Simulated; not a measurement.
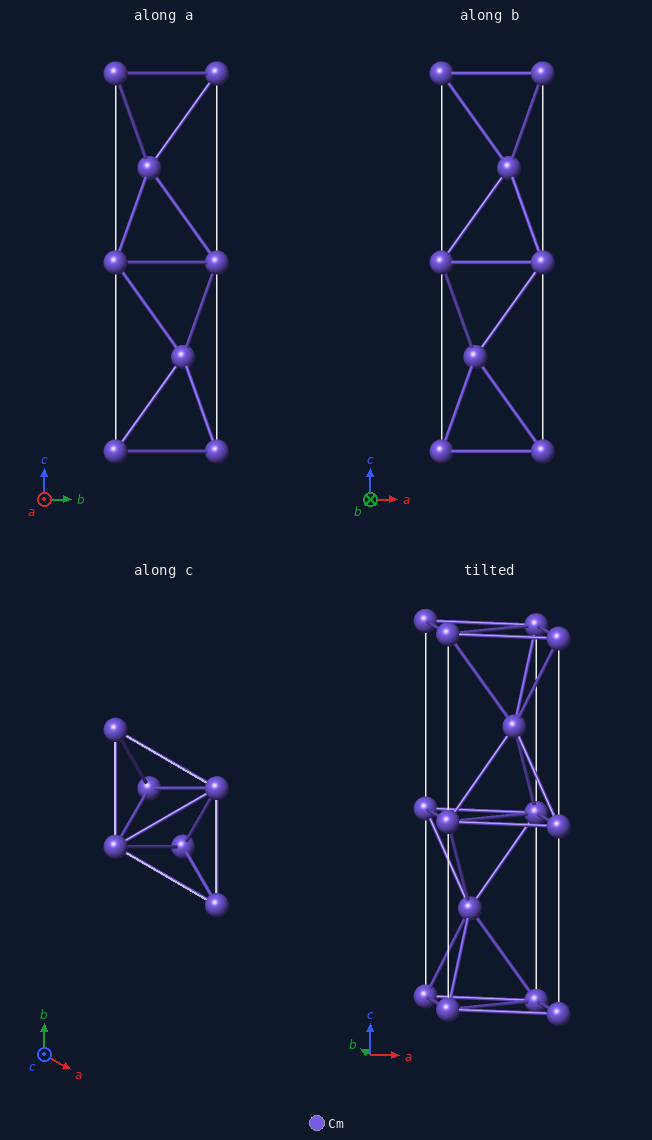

The crystal in a ball-and-stick representation, seen along the a axis, along the b axis, along the c axis and slightly off an axis. The conventional unit cell is drawn as a box.

Lattice parameters: a = 3.528 Å, b = 3.528 Å, c = 11.406 Å, α = 90.00°, β = 90.00°, γ = 120.00°. Put a along x and b in the xy plane.

Reconstruct the structure as a POSCAR file.

Answer.
```
Cm
1.0
     3.528    0.000    0.000
    -1.764    3.055    0.000
     0.000    0.000   11.406
Cm
4
Direct
  0.0000 0.0000 0.0000
  0.0000 0.0000 0.5000
  0.3333 0.6667 0.2500
  0.6667 0.3333 0.7500
```

The starting point was a structure type known for this element. Earlier steps of the study may have refined or changed the cell and positions. It was run through an electronic-structure code as a DFT input.

Time and hardware: a run of the PBE single point behind this (4 atoms in its input) needed 51 s of wall time on 8 threads (processor not recorded). The program was a development build.
